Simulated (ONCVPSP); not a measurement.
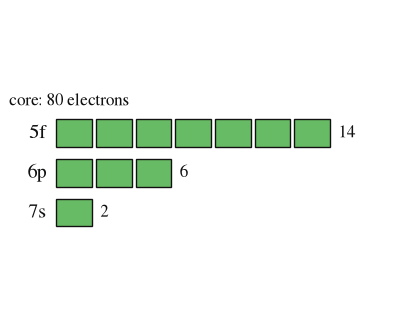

**Figure 1.** The valence shells of the reference configuration: a box for each of the 2l + 1 orbitals, shaded by the share of the shell that is filled, with the electron count at the right.

No: pseudopotential generation

- system: nobelium (No, Z = 102), core [Xe] 4f14 5d10 6s2, reference valence 5f14 6p6 7s2, valence charge 22.
- method: ONCV potential, PBE, scalar-relativistic, made with ONCVPSP 4.0.1

### Input
```
# ATOM AND REFERENCE CONFIGURATION
# atsym  z   nc   nv     iexc    psfile
  No 102.00   14    3        4      upf
#
#   n    l    f
    1    0    2.00
    2    0    2.00
    2    1    6.00
    3    0    2.00
    3    1    6.00
    3    2   10.00
    4    0    2.00
    4    1    6.00
    4    2   10.00
    4    3   14.00
    5    0    2.00
    5    1    6.00
    5    2   10.00
    6    0    2.00
    5    3   14.00
    6    1    6.00
    7    0    2.00
#
# PSEUDOPOTENTIAL AND OPTIMIZATION
# lmax
    3
#
#   l,   rc,      ep,       ncon, nbas, qcut
    0    3.05    0.00    4    8    1.70
    1    1.80    0.00    4    8    8.50
    2    3.20    0.04    5    9    3.20
    3    1.62    0.00    4    8   11.50
#
# LOCAL POTENTIAL
# lloc, lpopt,  rc(5),   dvloc0
    4    5    1.05    0.00
#
# VANDERBILT-KLEINMAN-BYLANDER PROJECTORs
# l, nproj, debl
    0    2    3.30
    1    3    2.40
    2    2    4.00
    3    1    1.20
#
# MODEL CORE CHARGE
# icmod, fcfact, rcfact
    3    1.75    1.30
#
# LOG DERIVATIVE ANALYSIS
# epsh1, epsh2, depsh
   -2.00    5.00    0.02
#
# OUTPUT GRID
# rlmax, drl
    6.00    0.01
#
# TEST CONFIGURATIONS
# ncnf
    4
# nvcnf
#   n    l    f
    3
    5    3   14.00
    6    1    6.00
    7    0    1.00
#
    3
    5    3   14.00
    6    1    6.00
    7    0    0.00
#
    3
    5    3   13.00
    6    1    6.00
    7    0    0.00
#
    3
    5    3   14.00
    6    1    5.00
    7    0    2.00
#
```

Launched with:
```bash
oncvpsp.x < No.dat > No.out
```

### Output (extracts)
```
ONCVPSP  (Optimized Norm-Conservinng Vanderbilt PSeudopotential)
scalar-relativistic version 4.0.1

#   n    l    f        energy (Ha)
    1    0    2.00    -5.5298632E+03
    2    0    2.00    -1.0773001E+03
    2    1    6.00    -8.5453939E+02
    3    0    2.00    -2.8046417E+02
    3    1    6.00    -2.2013811E+02
    3    2   10.00    -1.7664558E+02
    4    0    2.00    -7.5447781E+01
    4    1    6.00    -5.5870781E+01
    4    2   10.00    -3.9293112E+01
    4    3   14.00    -2.2744886E+01
    5    0    2.00    -1.7413148E+01
    5    1    6.00    -1.1110612E+01
    5    2   10.00    -5.3839501E+00
    6    0    2.00    -2.3522091E+00
    5    3   14.00    -2.1236513E-01
    6    1    6.00    -9.4089508E-01
    7    0    2.00    -1.5169702E-01

Reference configufation results
  iterations    35
  all-electron total energy (Ha)   -3.65924894D+04

Begin loop to  construct optimized pseudo wave functions
and semi-local pseudopoentials for all angular momenta

   Wellstate for l =  0  n = 10
     eigenvalue =   3.1483
     asymptotic potential =   3.6483
     half-point radius =  4.9575

Calculating optimized projector #   1

 for l=   0

    Fraction of norm inside rc  0.338994
    Optimizing pswf for qcut=   1.69 a_B^-1,  ecut=   1.44 Ha
    Residual kinetic energy error=  6.07D-03 Ha

    Energy error per electron        Cutoff
         Ha          eV             Ha
         0.01000     0.27211        1.18
         0.00100     0.02721        6.35
         0.00010     0.00272       16.85
         0.00001     0.00027       20.07

Calculating optimized projector #   2

 for l=   0

    Fraction of norm inside rc  0.195673
    Optimizing pswf for qcut=   1.69 a_B^-1,  ecut=   1.44 Ha
    Residual kinetic energy error=  8.61D-01 Ha

    Energy error per electron        Cutoff
         Ha          eV             Ha
         0.01000     0.27211       12.53
         0.00100     0.02721       23.53
         0.00010     0.00272       26.86
         0.00001     0.00027       34.43

   Wellstate for l =  1  n =  8
     eigenvalue =   1.4591
     asymptotic potential =   1.9591
     half-point radius =  4.2193

   Wellstate for l =  1  n =  9
     eigenvalue =   3.8591
     asymptotic potential =   4.3591
     half-point radius =  3.7008

Calculating optimized projector #   1

 for l=   1

    Fraction of norm inside rc  0.717065
    Optimizing pswf for qcut=   8.49 a_B^-1,  ecut=  36.04 Ha
    Residual kinetic energy error=  5.48D-08 Ha

    Energy error per electron        Cutoff
         Ha          eV             Ha
         0.01000     0.27211       16.60
         0.00100     0.02721       22.19
         0.00010     0.00272       26.41
         0.00001     0.00027       29.88

Calculating optimized projector #   2

 for l=   1

    Fraction of norm inside rc  0.073109
    Optimizing pswf for qcut=   8.49 a_B^-1,  ecut=  36.04 Ha
    Residual kinetic energy error=  8.60D-08 Ha

    Energy error per electron        Cutoff
         Ha          eV             Ha
         0.01000     0.27211       15.26
         0.00100     0.02721       21.70
         0.00010     0.00272       26.39
         0.00001     0.00027       30.21

Calculating optimized projector #   3

 for l=   1

    Fraction of norm inside rc  0.080932
    Optimizing pswf for qcut=   8.49 a_B^-1,  ecut=  36.04 Ha
    Residual kinetic energy error=  5.38D-07 Ha

    Energy error per electron        Cutoff
         Ha          eV             Ha
         0.01000     0.27211       18.40
         0.00100     0.02721       24.24
         0.00010     0.00272       28.60
         0.00001     0.00027       31.98

WARNING wellstate: moderately localized bound state found for n= 6 l=  2
WARNING scattering state with energy  0.05000000
WARNING will be used for the first projector

   Wellstate for l =  2  n =  7
     eigenvalue =   0.0500
     asymptotic potential =   0.5500
     half-point radius = 31.5306

   Wellstate for l =  2  n = 10
     eigenvalue =   4.0500
     asymptotic potential =   4.5500
     half-point radius =  5.1580

Calculating optimized projector #   1

 for l=   2

    Fraction of norm inside rc  0.109776
    Optimizing pswf for qcut=   3.20 a_B^-1,  ecut=   5.13 Ha
    Residual kinetic energy error=  3.16D-04 Ha

    Energy error per electron        Cutoff
         Ha          eV             Ha
         0.01000     0.27211        2.69
         0.00100     0.02721        4.38
         0.00010     0.00272        8.71
         0.00001     0.00027       25.47

Calculating optimized projector #   2

 for l=   2

    Fraction of norm inside rc  0.185015
    Optimizing pswf for qcut=   3.20 a_B^-1,  ecut=   5.13 Ha
    Residual kinetic energy error=  5.57D-01 Ha

    Energy error per electron        Cutoff
         Ha          eV             Ha
         0.01000     0.27211        7.76
         0.00100     0.02721       29.46
         0.00010     0.00272       36.27
         0.00001     0.00027       39.38

Calculating optimized projector #   1

 for l=   3

    Fraction of norm inside rc  0.880049
    Optimizing pswf for qcut=  11.49 a_B^-1,  ecut=  66.02 Ha
    Residual kinetic energy error=  6.08D-07 Ha

    Energy error per electron        Cutoff
         Ha          eV             Ha
         0.01000     0.27211       44.01
         0.00100     0.02721       51.07
         0.00010     0.00272       56.33
         0.00001     0.00027       60.80

Construct Vanderbilt / Kleinmman-Bylander projectors

B matrix Hermiticity error, ll=   0
   1   2    1.2423E-04

  Orthonormal projector coefficients  1.5517E+01  1.3768E+00

B matrix Hermiticity error, ll=   1
   1   2   -3.1061E-04
   1   3    5.9886E-04
   2   3    1.6419E-04

  Orthonormal projector coefficients  1.8493E+01  2.6268E+00  1.7809E-01

B matrix Hermiticity error, ll=   2
   1   2    7.2246E-05

  Orthonormal projector coefficients  5.9299E+00 -3.4060E+00

Model core correction analysis
  based on d2Exc/dn_idn_j

d2excae - all-electron derivatives

   -1.541097D-02   -1.001556D-02   -1.560337D-03
   -1.001542D-02   -1.949839D-02   -3.446981D-03
   -1.560025D-03   -3.445881D-03   -2.655850D-02

d2excps - pseudofunction derivatives with no core correction

   -2.663161D-02   -1.359552D-02   -1.522026D-03
   -1.359536D-02   -2.150525D-02   -4.085170D-03
   -1.521688D-03   -4.083999D-03   -2.664245D-02

rms 2nd derivative error    4.168490E-03

rmatch, rhocmatch    0.8521   27.9758

Teter function model core charge with specified parameters

d2excps - pseudofunction derivatives with core correction

   -2.269996D-02   -1.300135D-02   -1.493409D-03
   -1.300118D-02   -2.131947D-02   -4.080870D-03
   -1.493069D-03   -4.079698D-03   -2.664110D-02

rms 2nd derivative error    2.888575E-03

Pseudoatom total energy -163.809293

Diagnostic tests using Vanderbilt-Kleinman-Bylander pseudopotentials
  1 or more projectors used as specified by nproj input data

   l    rcore       rmatch      e in        delta e   norm test  slope test

   0   3.0652424   3.1583098  -0.1516970  -0.0000003   0.9999613   0.9999771
   0   3.0652424   3.1583098   3.1483030   0.0000274   1.0001646   1.0001646

   1   1.8106834   1.8656597  -0.9408951  -0.0000035   1.0001395   1.0001552
   1   1.8106834   1.8656597   1.4591049   0.0000104   1.0004075   1.0004075
   1   1.8106834   1.8656597   3.8591049   0.0001815   1.0003904   1.0003904

   2   3.2155011   3.3131307   0.0500000   0.0000002   1.0000535   1.0000535
   2   3.2155011   3.3131307   4.0500000   0.0000668   1.0001074   1.0001074

   3   1.6258440   1.6752081  -0.2123651  -0.0000012   0.9999983   1.0000042

 Testing for bound ghosts
   n   l    E NL Schr. Eq   E Basis Diag.   E Cutoff

       0                      -12.028641     27.73  WARNING - GHOST(-)
   1   0       -0.151697       -0.150030     27.73

   2   1       -0.940899       -0.940775    120.58

       2                       -0.957965     42.87  WARNING - GHOST(-)
   3   2       -0.009140       -0.002400     42.87

   4   3       -0.212366       -0.211825    112.36

 Testing for highly-localized positive-energy ghosts
       l    <radius>/rc     E Basis Diag.   E Cutoff

       0        0.467627        0.066012     27.73  WARNING - GHOST(+)

       1        0.213413        3.001088    120.58  WARNING - GHOST(+)

Test configuration 0

   n   l     f        eae           eps        diff
   1   0  2.0000-5529.86323149
   2   0  2.0000-1077.30011503
   2   1  6.0000 -854.53939301
   3   0  2.0000 -280.46416750
   3   1  6.0000 -220.13810519
   3   2 10.0000 -176.64557692
   4   0  2.0000  -75.44778052
   4   1  6.0000  -55.87078147
   4   2 10.0000  -39.29311161
   4   3 14.0000  -22.74488631
   5   0  2.0000  -17.41314830
   5   1  6.0000  -11.11061221
   5   2 10.0000   -5.38395006
   6   0  2.0000   -2.35220913
   5   3 14.0000   -0.21236513   -0.21236636   -1.23D-06
   6   1  6.0000   -0.94089508   -0.94089860   -3.52D-06
   7   0  2.0000   -0.15169702   -0.15169733   -3.09D-07

    Total energies and differences
      AE_ref= -3.65924894D+04  AE_tst= -3.65924894D+04  dif=  0.00D+00
      PS_ref= -1.63809293D+02  PS_tst= -1.63809293D+02  dif=  9.35D-12
      PSP excitation error= -9.35D-12

Test configuration 1

   n   l     f        eae           eps        diff
   1   0  2.0000-5530.12175616
   2   0  2.0000-1077.55776377
   2   1  6.0000 -854.79703823
   3   0  2.0000 -280.72106805
   3   1  6.0000 -220.39499648
   3   2 10.0000 -176.90248328
   4   0  2.0000  -75.70478705
   4   1  6.0000  -56.12780583
   4   2 10.0000  -39.55012795
   4   3 14.0000  -23.00182393
   5   0  2.0000  -17.67026527
   5   1  6.0000  -11.36792549
   5   2 10.0000   -5.64158403
   6   0  2.0000   -2.61187850
   5   3 14.0000   -0.47051223   -0.46822216    2.29D-03
   6   1  6.0000   -1.19970850   -1.19822612    1.48D-03
   7   0  1.0000   -0.35988176   -0.35958998    2.92D-04

    Total energies and differences
      AE_ref= -3.65924894D+04  AE_tst= -3.65922364D+04  dif=  2.53D-01
      PS_ref= -1.63809293D+02  PS_tst= -1.63556262D+02  dif=  2.53D-01
      PSP excitation error= -1.96D-05

Test configuration 2

psatom: WARNING lschvkbb convergence error n,l,iter=   1   0  40
ea(ii),et,emin,emax -4.617129E-01 -4.720760E-01 -4.720760E-01 -4.720760E-01
run_config: WARNING for fully non-local PS atom, stg. 1
 WARNING no output for configuration 3

Test configuration 3

psatom: WARNING lschvkbb convergence error n,l,iter=   1   0  20
ea(ii),et,emin,emax -3.704001E-01 -3.885648E-01 -3.885648E-01 -3.885648E-01
run_config: WARNING for fully non-local PS atom, stg. 1
 WARNING no output for configuration 4

Test configuration 4

psatom: WARNING lschvkbb convergence error n,l,iter=   1   0  35
ea(ii),et,emin,emax -3.088839E-01 -3.151603E-01 -3.151603E-01 -3.151603E-01
run_config: WARNING for fully non-local PS atom, stg. 1
 WARNING no output for configuration 5
```

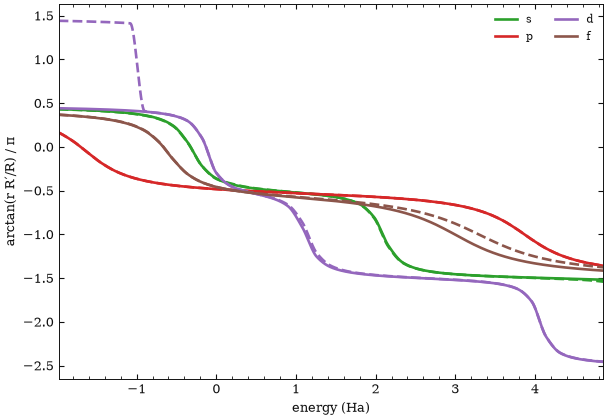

**Figure 2.** Unwrapped phase arctan(r R′/R) in units of π against energy, all-electron (solid) and pseudo (dashed); the pseudo phase is matched to the all-electron one at the reference energy. Here R(r) is the radial function. A near-vertical step is a level narrower than the spacing of the points behind the curves.

- Range over which the phases agree within 0.05 rad: s: up to about 0.0 Ha; p: over the whole range drawn; d: between about -0.9 and 0.9 Ha; f: up to about 1.8 Ha.
- Ghost states: Going away from the reference energies, the phases part by more than π/2 in: d at about -1.0 Ha (below its reference energy, pseudo phase higher, at the flagged ghost). Such a step is either a state that only one of the two atoms has or an ordinary level shifted in energy. The separate test gives: GHOST(-) flagged for s at -327.3 eV, d at -26.1 eV; GHOST(+) flagged for s at 1.80 eV, p at 81.7 eV. The other bound ghosts lie below the range of the plot.

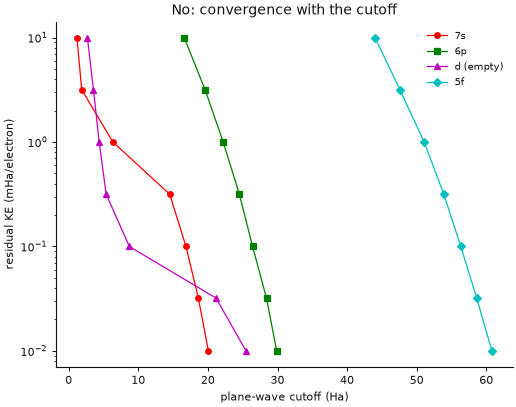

**Figure 3.** Residual kinetic energy of the pseudo-waves (the first of each channel, and further valence shells) beyond the plane-wave cutoff, as the generator prints it.

- Cutoffs for 1 mHa per electron: 5f: 51 Ha; 6p: 22 Ha; 7s: 6.3 Ha; d (empty): 4.4 Ha.
- Hardest wave at 1 mHa per electron: 5f, with rc = 1.62 bohr and qcut = 11.5 1/bohr. The optimisation minimises, but can't always remove, the kinetic energy above qcut²/2 = 66.1 Ha, and a larger rc would as a rule soften the wave at some cost in transferability.
- Cutoffs for the occupied states: 51 Ha for 1 mHa and 56 Ha for 0.1 mHa per electron. The first is set by 5f. The potential isn't sound: its ghost test gives GHOST(-) flagged for s at -327.3 eV, d at -26.1 eV; GHOST(+) flagged for s at 1.80 eV, p at 81.7 eV.

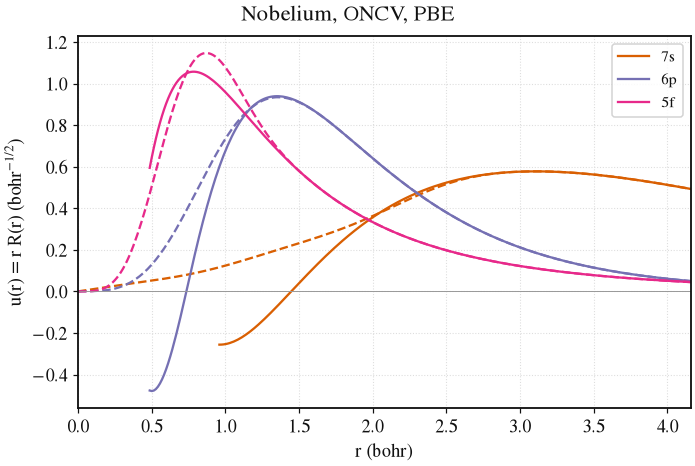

**Figure 4.** Partial waves u(r) = r R(r), all-electron (solid) and pseudo (dashed). The innermost oscillations of some all-electron curves aren't drawn. Reference configuration 5f14 6p6 7s2.

- Matching radii: 7s at 3.05 bohr; 6p at 1.80 bohr; 5f at 1.62 bohr. The curves merge smoothly, so the plot gives these only roughly.
- Nodes of the pseudo-waves: 7s has no node; 6p has no node; 5f has no node.

### Summary

- outcome: generated, with a ghost state
- cutoffs needed: 51 Ha and 56 Ha (the cutoffs at which the residual kinetic energy of the hardest occupied pseudo-wave falls to 1 and 0.1 mHa per electron)
- ghost test: GHOST(-) flagged for s at -327.3 eV, d at -26.1 eV; GHOST(+) flagged for s at 1.80 eV, p at 81.7 eV
- configuration tests: 3 of 4 tests not solved
- rms error of d²Exc/dni dnj: 4.17 mHa without and 2.89 mHa with the model core
- largest excitation error among the tests solved: -0.5 meV (all-electron minus pseudo) for 5f14 6p6 7s1
- range over which the phases arctan(r R′/R) at the test radius agree within 0.05 rad (a looser test near the poles than one of phase shifts): s: up to about 0.0 Ha; p: over the whole range computed; d: between about -0.9 and 0.9 Ha; f: up to about 1.8 Ha
- hardware: 1 CPU thread, shared host
- wall time: 8.6 s

### Remarks

The potential has a bound ghost state, so it can't be used as it stands. Warnings of the program, in the generation or the tests: wellstate: moderately localized bound state found for n= 6 l= 2.
